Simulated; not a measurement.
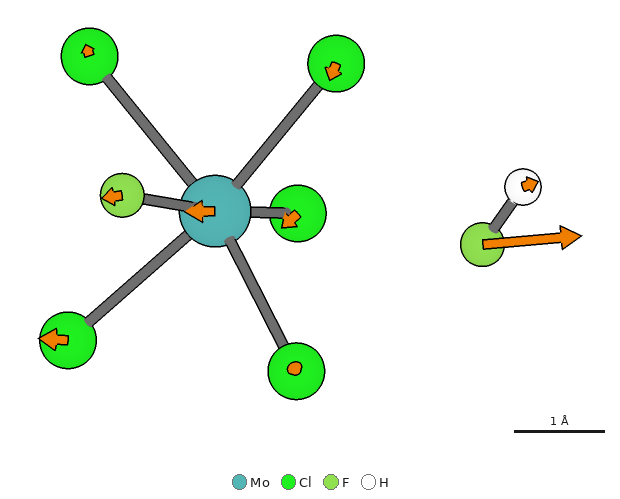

This is a relaxation of MoHCl5F2. The starting structure is drawn; orange arrows show the displacements, at their true length. The two geometries are superimposed by the best rigid fit.

A ball-and-stick model, seen face on.

The run was meant to prepare an end point of a later path (reaction) calculation, from a guessed geometry; whether the relaxed structure still is that end point isn't judged here.

All numbers below come from RHF/def2-SVP. (no spin polarisation; force threshold 0.03 eV/Å; at most 50 steps)

### Which element moves most?

Fluorine: up to 1.12 Å, against 0.35 Å for molybdenum.

### Describe the change and its energy.

The largest move after the best rigid fit is that of an F atom, 1.12 Å. By element the largest moves are F 1.12 Å, Mo 0.35 Å, Cl 0.35 Å, H 0.20 Å. Among the contacts that change: F–Mo 3.005 → 4.450 Å, Cl–Mo 2.338 → 2.282 Å, Cl–Mo 2.322 → 2.271 Å, Cl–Mo 2.309 → 2.345 Å. Bond angles that change, for instance: Cl–Mo–Cl 98.4° → 86.5°, Cl–Mo–Cl 104.5° → 92.7°, Cl–Mo–F 168.7° → 178.1°. After 13 accepted moves (16 points after the start) the energy has fallen by 0.567 eV. Largest force component: 0.84 eV/Å at the start, 0.029 eV/Å at the end. The line search rejected the trial steps at points 7, 10, 12 of the run, counted from 0. The forces were under the threshold at step 13 (counted from 0), but the run went on from there.

Limits of the set-up: the start holds two separate molecules, 2.6 Å apart at their closest, whose relative position is a soft coordinate and is computed without a dispersion correction; Hartree-Fock leaves out electron correlation.

Time and hardware: the run behind this (9 atoms in its input) took 72 s of wall time on 4 threads of Arm Neoverse V1, with a peak memory of 0.58 GiB. Launch command: `dft run input.yaml --threads 4 --pin off --max-ram 5120MiB --backend cpu --events-out ev --progress --plain --runs-dir out`. The host was shared, and the program was a development build.
